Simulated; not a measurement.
**FH2NSi: vertical and adiabatic energies of changing the electron count**

A script is to give vertical and adiabatic energies of changing the electron count; the system is FH2NSi. SMILES: N[Si]F.

All numbers are computed with an electronic-structure code through its Python package. Level of theory: r2SCAN/def2-SVP.

## Step 1: The system

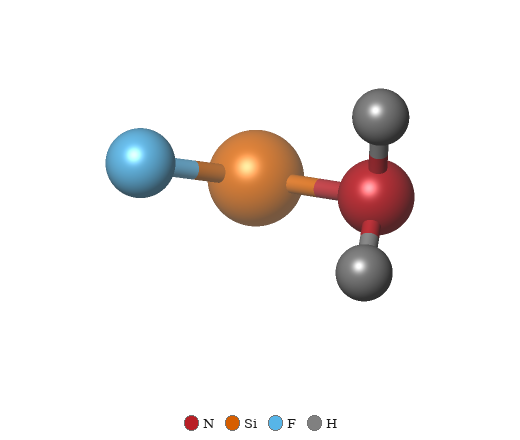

The starting structure, viewed from a chosen angle; nitrogen red, silicon orange, fluorine blue, hydrogen grey.

The script holds or builds the structure itself.

## Step 2: Script

File adiabatic.py:

```python
"""Vertical and adiabatic ionisation of FH2NSi."""

import itertools
import logging
import sys

import dft as az
from ase.data import atomic_numbers, covalent_radii
import numpy as np

logging.basicConfig(stream=sys.stdout, format="%(name)s: %(message)s")
log = logging.getLogger("dft_job")
log.setLevel(logging.INFO)

BASIS_SET = "def2-SVP"
XC = "r2scan"
NET_CHARGE = 1

geometry_ang = [
    ("N", (-0.6987, 0.2752, -0.1306)),
    ("Si", (0.02, -0.7717, 0.9148)),
    ("F", (1.5096, -0.7866, 0.3935)),
    ("H", (-0.18, 1.2212, -0.1043)),
    ("H", (-0.601, -0.0118, -1.1148)),
]
fh2nsi = az.Crystal.molecule()
for symbol, xyz in geometry_ang:
    fh2nsi = fh2nsi.atom(symbol, xyz)

job = fh2nsi.calculation()
job = job.basis(gaussian=BASIS_SET)
job = job.functional(XC)
symbols = [site.symbol for site in fh2nsi.cartesian_sites]
start = np.array([site.position_ang for site in fh2nsi.cartesian_sites], dtype=float)
data = job.relax(force_tolerance=0.01).run().report
end = np.array(data["positions_ang"])

minimum = az.Crystal.molecule()
for symbol, place in zip(symbols, end):
    minimum = minimum.atom(symbol, place.tolist())
ion = (
    minimum.calculation()
    .basis(gaussian=BASIS_SET)  # the orbital basis, by name
    .functional(XC)
    .charge(NET_CHARGE)
    .spin("collinear", total=1)  # spin-polarised run
)
vertical = ion.run().report
settled = ion.relax(force_tolerance=0.01, max_steps=80).run().report
log.info(f"vertical ionisation energy   {vertical['free_energy_ev'] - data['free_energy_ev']:.3f} eV")
log.info(f"adiabatic, no zero point     {settled['free_energy_ev'] - data['free_energy_ev']:.3f} eV")
log.info(f"relaxation energy of the ion {vertical['free_energy_ev'] - settled['free_energy_ev']:.3f} eV")
ionised = np.array(settled["positions_ang"])
# pairs closer than 1.2 times the sum of covalent radii, before or after
radius = [covalent_radii[atomic_numbers[s]] for s in symbols]
span = lambda where, i, j: np.linalg.norm(where[i] - where[j])
bonded = [(i, j) for i, j in itertools.combinations(range(len(symbols)), 2) if min(span(end, i, j), span(ionised, i, j)) < 1.2 * (radius[i] + radius[j])]
log.info("pair        before    after (A)")
for i, j in bonded:
    print(f"{symbols[i]}{i}-{symbols[j]}{j}".ljust(10), f"{span(end, i, j):8.4f} {span(ionised, i, j):8.4f}")
```

## Step 3: The input behind the calls

The engine receives this input (first run):

```yaml
crystal:
  periodic: [false, false, false]
  atoms:
    - { symbol: "N", position_ang: [-0.6987, 0.2752, -0.1306] }
    - { symbol: Si, position_ang: [0.02, -0.7717, 0.9148] }
    - { symbol: F, position_ang: [1.5096, -0.7866, 0.3935] }
    - { symbol: H, position_ang: [-0.18, 1.2212, -0.1043] }
    - { symbol: H, position_ang: [-0.601, -0.0118, -1.1148] }
basis:
  gaussian:
    orbitals: def2-SVP
hamiltonian:
  xc: r2scan
relax:
  f_tol: 0.01
```

## Step 4: The run

Run with:

```
python adiabatic.py
```

The program printed:

```text
dft_job: vertical ionisation energy   9.462 eV
dft_job: adiabatic, no zero point     9.022 eV
dft_job: relaxation energy of the ion 0.441 eV
dft_job: pair        before    after (A)
N0-Si1       1.7173   1.6505
N0-H3        1.0197   1.0265
N0-H4        1.0166   1.0234
Si1-F2       1.6495   1.5807
```

Wall time 67 s (1 thread of Arm Neoverse V1, shared host); peak memory 0.24 GiB.

## Step 5: Inputs of later runs

The engine's inputs for the other runs:

Run 2, against run 1:

```diff
@@ -4,5 +4,5 @@
-    - { symbol: "N", position_ang: [-0.6987, 0.2752, -0.1306] }
-    - { symbol: Si, position_ang: [0.02, -0.7717, 0.9148] }
-    - { symbol: F, position_ang: [1.5096, -0.7866, 0.3935] }
-    - { symbol: H, position_ang: [-0.18, 1.2212, -0.1043] }
-    - { symbol: H, position_ang: [-0.601, -0.0118, -1.1148] }
+    - { symbol: "N", position_ang: [-0.42659060470468424, 0.23503149969923073, -0.3347212053415223] }
+    - { symbol: Si, position_ang: [0.12433921546906572, -1.1463928236960481, 0.5239392916743258] }
+    - { symbol: F, position_ang: [1.5790963890132113, -0.5379301482064954, 1.0080940604769244] }
+    - { symbol: H, position_ang: [0.09909207302177316, 1.1033360856197416, -0.4317037902531794] }
+    - { symbol: H, position_ang: [-1.326037072799366, 0.2722553865835713, -0.8070083565565491] }
@@ -14,2 +14,4 @@
-relax:
-  f_tol: 0.01
+magnetization:
+  spin_polarized: true
+  initial_magnetization: 1.0
+total_charge: 1.0
```

Run 3, against run 1:

```diff
@@ -4,5 +4,5 @@
-    - { symbol: "N", position_ang: [-0.6987, 0.2752, -0.1306] }
-    - { symbol: Si, position_ang: [0.02, -0.7717, 0.9148] }
-    - { symbol: F, position_ang: [1.5096, -0.7866, 0.3935] }
-    - { symbol: H, position_ang: [-0.18, 1.2212, -0.1043] }
-    - { symbol: H, position_ang: [-0.601, -0.0118, -1.1148] }
+    - { symbol: "N", position_ang: [-0.42659060470468424, 0.23503149969923073, -0.3347212053415223] }
+    - { symbol: Si, position_ang: [0.12433921546906572, -1.1463928236960481, 0.5239392916743258] }
+    - { symbol: F, position_ang: [1.5790963890132113, -0.5379301482064954, 1.0080940604769244] }
+    - { symbol: H, position_ang: [0.09909207302177316, 1.1033360856197416, -0.4317037902531794] }
+    - { symbol: H, position_ang: [-1.326037072799366, 0.2722553865835713, -0.8070083565565491] }
@@ -13,0 +14,4 @@
+magnetization:
+  spin_polarized: true
+  initial_magnetization: 1.0
+total_charge: 1.0
@@ -15,0 +20 @@
+  max_steps: 80
```

## Step 6: The engine's runs

The 3 runs, in the order started:

```tsv
run	kind of run	system	unpaired or total moment	energy (eV)	<S²>	SCF cycles in all	CPU time (s)
1	relaxation	FH2NSi	not set	-12109.9540	0.00	124	31
2	single point	FH2NSi, charge +1	1	-12100.4916	0.76	26	4.4
3	relaxation	FH2NSi, charge +1	1	-12100.9324	0.76	89	31
```

Totals carry meaning only in balanced differences at one level of theory.

## Step 7: Path of the relaxation of run 1

Relaxation path:

```
step  energy from step 1 (eV)  largest force component (eV/Å)
   1                   0.0000                          3.7565
   2                  -0.2615                          1.6338
   3                  -0.3773                          0.2239
   4                  -0.4447                          0.5306
   5                  -0.6203                          1.3045
   6                  -0.8377                          1.6357
   7                  -1.0089                          1.5893
   8                  -1.1415                          0.8340
   9                  -1.1616                          0.1833
  10                  -1.1649                          0.0261
  11                  -1.1651                          0.0153
  12                  -1.1651                          0.0158
  13                  -1.1652                          0.0058
```

Step 1 is the start. Step 12 was tried and not accepted.

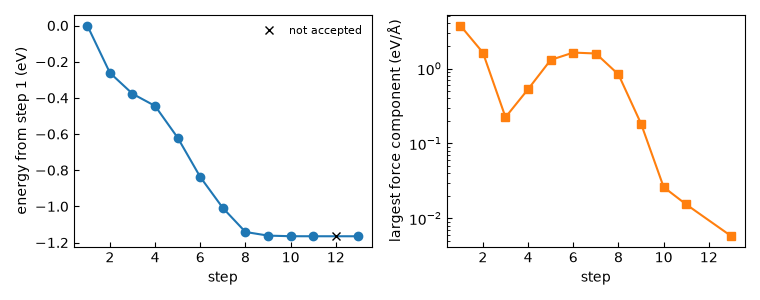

Energy and largest force along the relaxation.

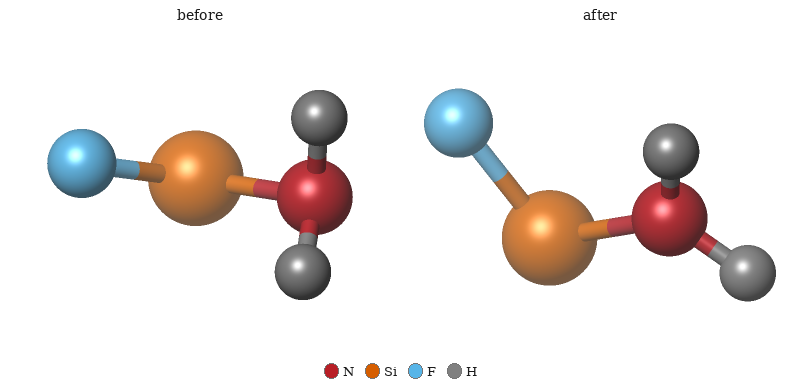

Before and after, at one scale.

Before: Bond lengths: N1–Si2 1.645 Å, Si2–F3 1.578 Å, N1–H4 1.079 Å, N1–H5 1.030 Å. Angles: N1–Si2–F3 102.0°, Si2–N1–H4 109.4°, Si2–N1–H5 112.9°, H4–N1–H5 102.8°.

After: Bond lengths: N1–Si2 1.717 Å, Si2–F3 1.650 Å, N1–H4 1.020 Å, N1–H5 1.017 Å. Angles: N1–Si2–F3 97.6°, Si2–N1–H4 124.6°, Si2–N1–H5 123.1°, H4–N1–H5 112.4°.

## Step 8: The relaxation of run 3, step by step

Relaxation path:

| step | E - E(step 1) (eV) | largest force component (eV/Å) |
| --- | --- | --- |
| 1 | 0.0000 | 3.6371 |
| 2 | -0.3009 | 2.0453 |
| 3 | -0.4319 | 0.2762 |
| 4 | -0.4382 | 0.0594 |
| 5 | -0.4399 | 0.0949 |
| 6 | -0.4408 | 0.0541 |
| 7 | -0.4408 | 0.0051 |

Step 1 is the start.

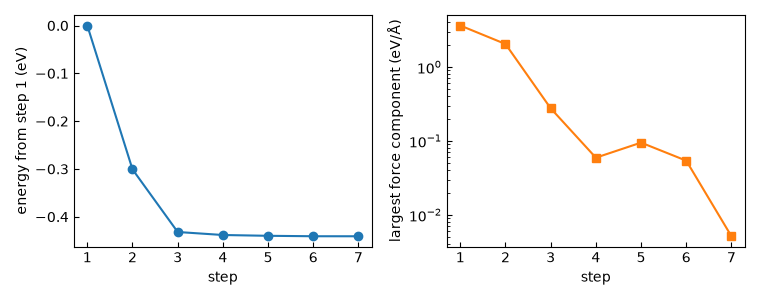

Energy and largest force along the relaxation.

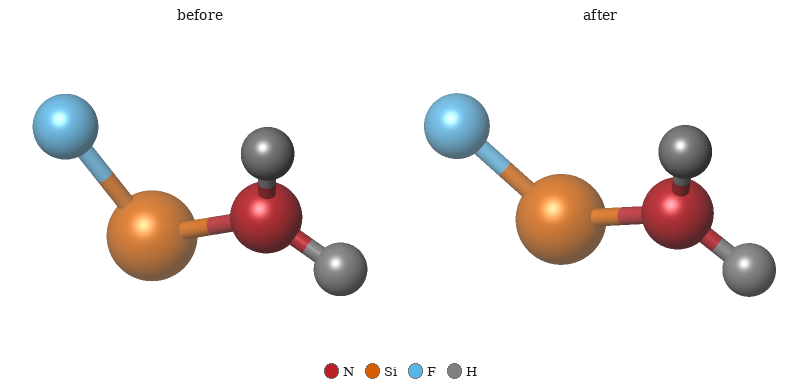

The structure before (left) and after (right) the relaxation, drawn at the same scale.

Before: Bond lengths: N1–Si2 1.717 Å, Si2–F3 1.650 Å, N1–H4 1.020 Å, N1–H5 1.017 Å. Angles: N1–Si2–F3 97.6°, Si2–N1–H4 124.6°, Si2–N1–H5 123.1°, H4–N1–H5 112.4°.

After: Bond lengths: N1–Si2 1.650 Å, Si2–F3 1.581 Å, N1–H4 1.027 Å, N1–H5 1.023 Å. Angles: N1–Si2–F3 118.1°, Si2–N1–H4 123.0°, Si2–N1–H5 123.6°, H4–N1–H5 113.4°.

## Step 9: What came out

```
                                  quantity     value
                vertical ionisation energy  9.462 eV
adiabatic ionisation energy, no zero point  9.022 eV
                             runs compared         3
```

What this shows: The ionisation energy is a difference of two total energies at the neutral geometry; letting the ion relax lowers it by 0.44 eV. The dearest, run 3, took some 7 times as long as run 2. Run 1: After 11 moves the largest shift is 0.837 Å, of atom 5 (H). So large a move can change the bonding: the results belong to the relaxed structure. Run 3: The relaxation took 6 moves; the largest shift is 0.256 Å, of atom 3 (F). The energies are electronic: no zero-point or thermal terms, and the basis set is short of its limit. The product may relax into another structure.
